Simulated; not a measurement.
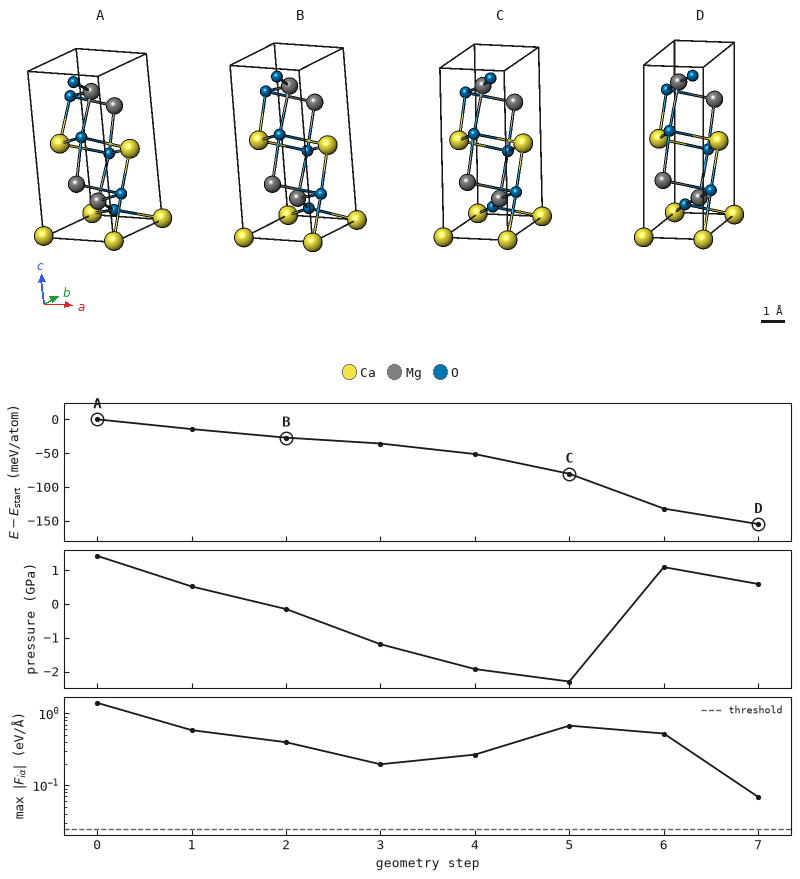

Frames of a relaxation of solid CaMg₂O₃ (a generated structure, set up in P1) (coarse preliminary run), marked on the history of the run. The picture is a ball-and-stick view of the cell of the calculation, seen slightly off an axis.

Level of theory: DFT PBE, scalar-relativistic, plane waves, PAW. (plane-wave cutoff 420 eV; k-point mesh 4 × 4 × 2; occupations gaussian; smearing width 0.1 eV; no spin polarisation; cell and atoms relaxed; force threshold 0.025 eV/Å; at most 60 steps)

Q: Describe the path.

A: The run was cut off at its time limit before the relaxation converged, so the last structure is only a point on the way. Over 7 geometry steps the energy falls by 155 meV per atom. Largest force component: 1.4 eV/Å at the start, 0.069 eV/Å at the end. Pressure: 1.42 GPa at the start and 0.59 GPa at the end. The atom that moves furthest relative to the cell is an O atom (0.62 Å roughly along [3 1 0]). Largest moves by element: O 0.62 Å, Mg 0.56 Å, Ca 0.06 Å. The drawn cell changes as follows: a 3.400 → 3.127 Å (−8.0 %), b 5.586 → 5.441 Å (−2.6 %), c 8.124 → 8.408 Å (+3.5 %), α 103.0° → 101.1°, β 89.4° → 79.5°, γ 89.8° → 106.4°; the volume changes by −11.2 %. Among the contacts that change: Mg–O 4.014 → 2.103 Å, Mg–O 3.929 → 2.104 Å, Mg–O 3.909 → 2.103 Å, Ca–Mg 3.993 → 3.105 Å. New bonds form: Mg–O (3.91 → 2.10 Å), Mg–O (3.93 → 2.10 Å), Mg–O (4.01 → 2.10 Å). Bond angles that change, for instance: Ca–O–Mg 137.0° → 89.4°, O–Mg–O 128.9° → 176.3°, O–Mg–O 130.4° → 176.2°. The space group stays P1 (No. 1). Cost: 4.7 min on 1 thread of Arm Neoverse N1 (shared host), peak memory 0.42 GiB. From step 0 to 2: a Mg atom moves most (0.20 Å), volume +0.4 %, energy −27.1 meV per atom. From step 2 to 5: an O atom moves most (0.42 Å), volume −6.3 %, energy −53.4 meV per atom. From step 5 to 7: an O atom moves most (0.19 Å), volume −5.6 %, energy −74.3 meV per atom.

```csv
step,"E − E(0), meV/atom","largest force component, eV/Å","pressure, GPa","volume, Å³/atom"
0,0.00,1.4002,1.42,12.526
1,-14.39,0.5848,0.52,12.634
2,-27.06,0.3969,-0.15,12.572
3,-35.71,0.1960,-1.19,12.501
4,-51.29,0.2670,-1.93,12.239
5,-80.48,0.6750,-2.30,11.782
6,-131.86,0.5246,1.09,11.157
7,-154.81,0.0688,0.59,11.119
```
